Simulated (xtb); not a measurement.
**GeClF3 (SMILES [F][Ge]([F])([F])[Cl]) at GFN0-xTB**

Aim: the energy change on altering one bond length of GeClF3 at GFN0-xTB, from 2 runs. 

The calculation is run with xtb 6.7.1.

### 1 The system as given

The species is GeClF3 (5 atoms), meant as a singlet with charge 0. As SMILES, `[F][Ge]([F])([F])[Cl]`. Geometry: relaxed at PBE0-D4/def2-TZVP.

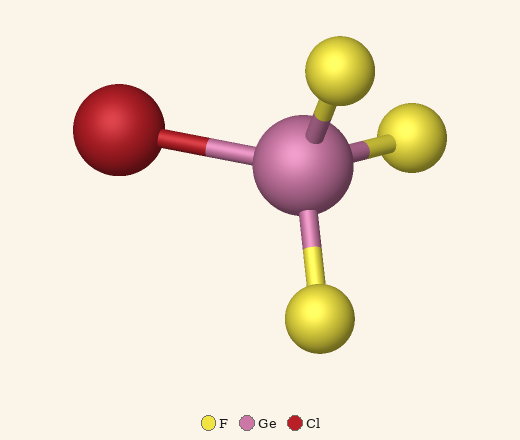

Viewed from a chosen angle; fluorine yellow, germanium pink, chlorine red.

### 2 Energy and gradient at GFN0-xTB

Input file mol.xyz:

```xyz
5

F     -1.01120000    -0.52640000     1.27290000
Ge     0.01010000    -0.06280000    -0.00230000
F      1.56980000    -0.63340000     0.35300000
F     -0.52270000    -0.85860000    -1.40480000
Cl     0.00400000     2.00750000    -0.26020000
```

Launch:

```
$ xtb mol.xyz --gfn0 --grad > mol.out 2> xtb.err
```

The log of the run:

```text
* xtb version 6.7.1
[...]
[WARNING] Please study the warnings concerning your input carefully
-1- prog_main_parseArguments: The use of '--gfn0' is discouraged, please use '--gfn 0' next time
########################################################################
[...]
          :  # basis functions                  32          :
[...]
          :  # electrons                        32          :
[...]
 Zeroth order Hamiltonian       ...        0 min,  0.000 sec ( 13.351%)
[...]
         ::                     SUMMARY                     ::
         :::::::::::::::::::::::::::::::::::::::::::::::::::::
         :: total energy             -17.997009581998 Eh    ::
         :: gradient norm              0.023390888608 Eh/a0 ::
         :: HOMO-LUMO gap              7.803395124257 eV    ::
         ::.................................................::
         :: H0 energy                -17.838607335351 Eh    ::
         :: repulsion energy           0.036985654739 Eh    ::
         :: electrostat energy        -0.194173030746 Eh    ::
         :: -> Gsolv                   0.000000000000 Eh    ::
         ::    -> Gsasa                0.000000000000 Eh    ::
         ::    -> Gshift               0.000000000000 Eh    ::
         :: dispersion energy         -0.001214870639 Eh    ::
         :: short-range corr.          0.000000000000 Eh    ::
         :: add. restraining           0.000000000000 Eh    ::
         :: total charge               0.000000000000 e     ::
         :::::::::::::::::::::::::::::::::::::::::::::::::::::
[...]
        16        2.0000           -0.4411120             -12.0033 (HOMO)
        17                         -0.1543425              -4.1999 (LUMO)
[...]
     #   Z          covCN         q      C6AA      α(0)
     1   9 F        0.717    -0.229    11.592     3.923
     2  32 Ge       2.969     0.846   209.872    27.961
     3   9 F        0.717    -0.229    11.592     3.923
     4   9 F        0.717    -0.229    11.592     3.923
     5  17 Cl       0.818    -0.161   102.105    15.446
[...]
     #   Z sym  total        # sym  WBO       # sym  WBO       # sym  WBO
 ---------------------------------------------------------------------------
     1   9 F    1.076 --     2 Ge   0.968
     2  32 Ge   4.105 --     5 Cl   1.201     1 F    0.968     4 F    0.968
                             3 F    0.968
     3   9 F    1.076 --     2 Ge   0.968
     4   9 F    1.076 --     2 Ge   0.968
     5  17 Cl   1.345 --     2 Ge   1.201
 ---------------------------------------------------------------------------
[...]
          | TOTAL ENERGY              -17.997009581998 Eh   |
          | GRADIENT NORM               0.023390888608 Eh/α |
          | HOMO-LUMO GAP               7.803395124257 eV   |
           -------------------------------------------------
[...]
```

Standard error:

```text
normal termination of xtb
```

Run time: 0.025 s. Hardware: 1 thread of Intel Xeon 6975P-C (Granite Rapids), shared host.

### 3 The distorted shape, same level

Input file start.xyz:

```xyz
5
ClF3Ge
F     -0.744810    -0.128514     1.974124
Ge     0.276490     0.335086     0.698924
F      1.836190    -0.235514     1.054224
F     -0.522700    -0.858600    -1.404800
Cl     0.270390     2.405386     0.441024
```

Launch:

```
$ xtb start.xyz --pop -v --gfn 0 --chrg 0 --grad | tee xtb.out
```

The log of the run:

```text
* xtb version 6.7.1
[...]
          :  # basis functions                  32          :
[...]
          :  # electrons                        32          :
[...]
 Zeroth order Hamiltonian       ...        0 min,  0.000 sec ( 11.666%)
[...]
         ::                     SUMMARY                     ::
         :::::::::::::::::::::::::::::::::::::::::::::::::::::
         :: total energy             -17.959291708584 Eh    ::
         :: gradient norm              0.033145954635 Eh/a0 ::
         :: HOMO-LUMO gap              3.207214781447 eV    ::
         ::.................................................::
         :: HOMO orbital eigv.       -12.005695236182 eV    ::
         :: LUMO orbital eigv.        -8.798480454735 eV    ::
         ::.................................................::
         :: H0 energy                -17.790456054463 Eh    ::
         :: repulsion energy           0.026683772600 Eh    ::
         :: electrostat energy        -0.194318926560 Eh    ::
         :: -> Gsolv                   0.000000000000 Eh    ::
         ::    -> Gsasa                0.000000000000 Eh    ::
         ::    -> Gshift               0.000000000000 Eh    ::
         :: dispersion energy         -0.001200500161 Eh    ::
         :: short-range corr.          0.000000000000 Eh    ::
[...]
        16        2.0000           -0.4412012             -12.0057 (HOMO)
        17                         -0.3233382              -8.7985 (LUMO)
[...]
     #   Z          covCN         q      C6AA      α(0)
     1   9 F        0.717    -0.220    11.497     3.907
     2  32 Ge       2.348     0.813   232.633    30.358
     3   9 F        0.717    -0.220    11.497     3.907
     4   9 F        0.096    -0.234    12.009     4.034
     5  17 Cl       0.818    -0.140   101.450    15.396
[...]
     #   Z sym  total        # sym  WBO       # sym  WBO       # sym  WBO
 ---------------------------------------------------------------------------
     1   9 F    1.260 --     2 Ge   1.099
     2  32 Ge   3.868 --     5 Cl   1.315     1 F    1.099     3 F    1.099
                             4 F    0.354
     3   9 F    1.260 --     2 Ge   1.099
     4   9 F    0.434 --     2 Ge   0.354
     5  17 Cl   1.513 --     2 Ge   1.315
 ---------------------------------------------------------------------------
[...]
          | TOTAL ENERGY              -17.959291708584 Eh   |
          | GRADIENT NORM               0.033145954635 Eh/α |
          | HOMO-LUMO GAP               3.207214781447 eV   |
           -------------------------------------------------
[...]
```

Standard error:

```text
normal termination of xtb
```

Run time: 0.026 s. Hardware: 1 thread of Intel Xeon 6975P-C (Granite Rapids), shared host.

### 4 Results

At GFN0-xTB:

| quantity | value |
| --- | --- |
| first shape: total energy | -17.99701 Eh |
| first shape: dipole moment | 2.12 D |
| first shape: HOMO energy | -12.00 eV |
| first shape: LUMO energy | -4.20 eV |
| first shape: HOMO–LUMO gap | 7.80 eV |
| first shape: dispersion energy | -3.19 kJ/mol |
| first shape: largest force on an atom | 0.984 eV/Å |
| first shape: mean polarisability (D4 model) | 55.2 bohr³ |
| distorted shape: total energy | -17.95929 Eh |
| distorted shape: dipole moment | 8.45 D |
| distorted shape: HOMO energy | -12.01 eV |
| distorted shape: LUMO energy | -8.80 eV |
| distorted shape: HOMO–LUMO gap | 3.21 eV |
| distorted shape: dispersion energy | -3.15 kJ/mol |
| distorted shape: largest force on an atom | 1.159 eV/Å |
| distorted shape: mean polarisability (D4 model) | 57.6 bohr³ |
| energy change with the Ge2–F4 bond stretched from 1.698 to 2.547 Å | 1.026 eV |

In words: With the Ge2–F4 bond stretched from 1.698 to 2.547 Å the energy rises by 1.03 eV (24 kcal/mol). The first shape isn't relaxed at this level, so the change isn't measured from a minimum. The largest force (first shape) is 0.98 eV/Å: the shape isn't a stationary point for this species at this level.
